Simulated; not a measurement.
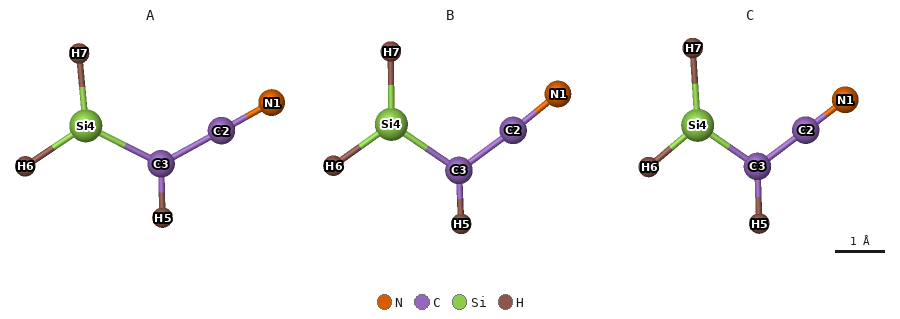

3 geometries from one relaxation of C$_{2}$H$_{3}$NSi, in shuffled order. A ball-and-stick model, seen at a tilt.



Theory: RKS PBE-D4/def2-SVP. (force threshold 0.03 eV/Å; at most 250 steps)

**Put them in the order of the run, from the start to the converged end.**

C, B, A. They are steps 0, 2, 8, at +522.2 kJ/mol, +30.7 kJ/mol relative to the last. The energy falls by 522.2 kJ/mol in 8 geometry steps. Largest force component: 30 eV/Å at the start, 0.026 eV/Å at the end. The atom that moves furthest after the best rigid fit is N1 (0.55 Å). Largest moves by element: N 0.55 Å, H 0.48 Å, C 0.32 Å, Si 0.25 Å. Some distances before and after: C2–Si4 2.229 → 2.798 Å, C3–Si4 1.498 → 1.742 Å, C2–C3 1.238 → 1.412 Å, Si4–H6 1.319 → 1.493 Å. Among the angles between lasting bonds that change: C2–C3–Si4 108.8° → 124.7°, C3–Si4–H6 105.3° → 119.7°, H6–Si4–H7 126.3° → 118.0°.

Time and hardware: the run behind this (7 atoms in its input) took 12 s on 2 threads of Arm Neoverse V1. Command: `dft run in.yaml --threads 2 --pin off --events-out ev --progress --plain --max-ram 4352MiB`. The host was shared with other jobs. The program was a development build.
